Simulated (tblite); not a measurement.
## Run report: C3H8Si, energy and gradient calculation

- system: C3H8Si, SMILES CC[Si]C
- method: GFN2-xTB, R-SCC (tblite 0.8.0)

The geometry comes from this level: PBE0-D4/def2-TZVP.

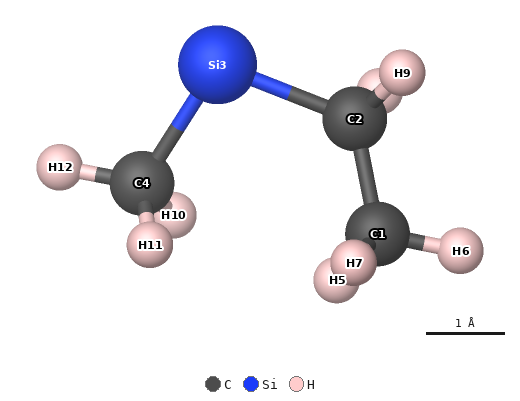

**Figure 1.** The structure as given in the input (ball-and-stick view, seen at a tilt; atoms are numbered from 1 in the order of the input). Bond lengths as drawn: C–C 1.52 Å, C–H 1.09 to 1.11 Å and C–Si 1.90 Å.

**Input file (xtb_job.py)**
```python
import json
import numpy as np
from ase import Atom, Atoms
from tblite.ase import TBLite
from ase.units import Hartree
from ase.units import Debye

mol = Atoms([
    Atom("C", (-0.831200, 1.128500, 0.136700)),
    Atom("C", (-0.420200, 0.079800, 1.160800)),
    Atom("Si", (1.062900, -1.080700, 0.891700)),
    Atom("C", (1.152100, -1.080600, -1.002700)),
    Atom("H", (-1.021300, 0.685800, -0.843200)),
    Atom("H", (-1.739900, 1.657700, 0.437900)),
    Atom("H", (-0.049400, 1.881500, 0.004200)),
    Atom("H", (-1.226000, -0.671500, 1.280700)),
    Atom("H", (-0.331400, 0.517800, 2.161600)),
    Atom("H", (0.180400, -1.328900, -1.447400)),
    Atom("H", (1.400100, -0.071200, -1.357700)),
    Atom("H", (1.901100, -1.773400, -1.388700)),
])
start = mol.get_positions()

mol.calc = TBLite(method="GFN2-xTB", accuracy=0.1)
print(f"Potential energy: {mol.get_potential_energy() / Hartree:.6f} Eh")
print(f"Dipole: {np.linalg.norm(mol.get_dipole_moment()) / Debye:.4f} D")
print("Charges:", np.round(mol.get_charges(), 4))
print("Forces (eV/angstrom):")
for a, F in zip(mol, mol.get_forces()):
    print(f"{a.symbol:<2} {F[0]:11.6f} {F[1]:11.6f} {F[2]:11.6f}")
json.dump(dict(energy=mol.get_potential_energy(), forces=mol.get_forces().tolist(), dipole=mol.get_dipole_moment().tolist(), charges=mol.get_charges().tolist(),
               symbols=mol.get_chemical_symbols(), start=start.tolist(), final=mol.positions.tolist()), open("results.json", "w"))
```

Run on 1 thread of Intel Xeon @ 2.70GHz, 189 GiB of memory available, shared host.

Launch command:
```bash
python xtb_job.py
```

**What the program printed**
```
------------------------------------------------------------
  cycle        total energy    energy error   density error
------------------------------------------------------------
      1     -12.08379244327  -1.2250985E+01   2.2009793E-01
      2     -12.14655731287  -6.2764870E-02   1.6971000E-01
      3     -12.15078190145  -4.2245886E-03   1.0986015E-01
      4     -12.15079724176  -1.5340319E-05   2.2263875E-02
      5     -12.15176933636  -9.7209459E-04   1.0035714E-02
      6     -12.15183554121  -6.6204850E-05   5.4145195E-03
      7     -12.15189779789  -6.2256687E-05   1.7462117E-03
      8     -12.15189714227   6.5562491E-07   1.1094573E-03
      9     -12.15190036987  -3.2276043E-06   3.8438465E-04
     10     -12.15190032517   4.4707340E-08   2.3874940E-04
     11     -12.15190043939  -1.1421858E-07   3.3804032E-05
     12     -12.15190043910   2.8764191E-10   1.8092616E-05
     13     -12.15190043978  -6.8008532E-10   4.2736046E-06
     14     -12.15190043983  -5.4649618E-11   2.8494111E-06
     15     -12.15190043985  -2.0504487E-11   4.3586788E-07
------------------------------------------------------------

 total:                                   0.009 sec
Potential energy: -12.151900 Eh
Dipole: 0.8366 D
Charges: [-0.0815 -0.1455  0.3324 -0.1935  0.0233  0.0134  0.0131 -0.004  -0.004
  0.0209  0.0216  0.0037]
Forces (eV/angstrom):
C     0.050225    0.209792   -0.182821
C    -0.627028   -0.357112    0.494760
Si    0.622166   -0.177517    0.195915
C    -0.104014    0.219573   -0.519117
H    -0.007311   -0.027944    0.139435
H     0.083725   -0.122323    0.049732
H    -0.008909   -0.093906    0.089449
H    -0.153434    0.382203   -0.094459
H    -0.044198    0.229288   -0.141691
H     0.230063   -0.104522    0.009410
H     0.082978   -0.258449   -0.015214
H    -0.124262    0.100917   -0.025398
```

**Summary**

```tsv
quantity	value
outcome	converged
total energy	−12.151900 hartree
largest force	0.875 eV/Å
dipole moment	0.84 D
peak memory	0.068 GiB
```

Timing: the tblite run behind this (12 atoms in its input) took 0.33 s on one thread of Intel Xeon at 2.7 GHz. The machine was shared, so the time is rough.
